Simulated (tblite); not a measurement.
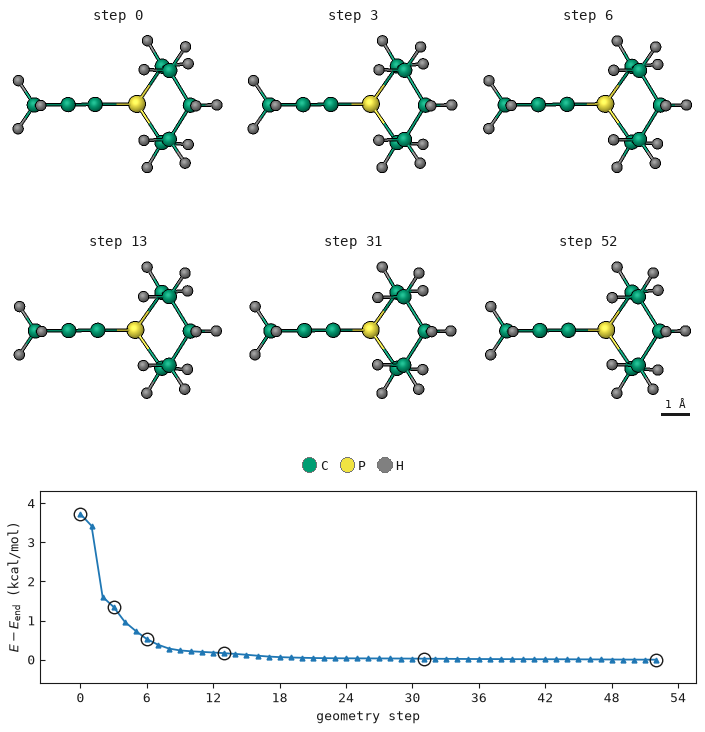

Frames of a relaxation of C₈H₁₃P, marked on the history of the run. Style: ball-and-stick. Shown face on.

All numbers below come from GFN2-xTB geometry optimisation, gas phase in tblite. 

Q: Describe the path.

A: A C atom moves most after the best rigid fit: 0.14 Å. By element the largest moves are C 0.14 Å, H 0.11 Å, P 0.05 Å. Some distances before and after: C–P 1.825 → 1.767 Å, C–P 1.832 → 1.865 Å, C–C 1.467 → 1.446 Å, C–C 1.535 → 1.524 Å. Among the angles between lasting bonds that change: C–C–P 178.7° → 171.0°, C–P–C 102.6° → 98.3°, C–P–C 102.1° → 98.3°. After 52 geometry steps the energy has fallen by 3.72 kcal/mol. The run took 0.42 s on 1 thread of Arm Neoverse V1, with other jobs on the host. From step 0 to 3: the P atom moves most (0.05 Å), energy −2.38 kcal/mol. From step 3 to 6: a C atom moves most (0.07 Å), energy −0.82 kcal/mol. From step 6 to 13: a C atom moves most (0.05 Å), energy −0.36 kcal/mol. From step 13 to 31: H atoms move most (0.05 Å), energy −0.14 kcal/mol. From step 31 to 52: an H atom moves most (0.06 Å), energy −0.03 kcal/mol.

```csv
step,"E − E(0), kcal/mol"
0,0.00
1,-0.30
2,-2.12
3,-2.38
4,-2.76
5,-2.99
6,-3.20
7,-3.34
8,-3.44
9,-3.49
10,-3.51
12,-3.54
14,-3.58
17,-3.65
19,-3.67
21,-3.68
23,-3.69
25,-3.69
28,-3.69
30,-3.70
32,-3.70
34,-3.71
37,-3.71
39,-3.71
41,-3.71
43,-3.71
45,-3.72
48,-3.72
50,-3.72
52,-3.72
```
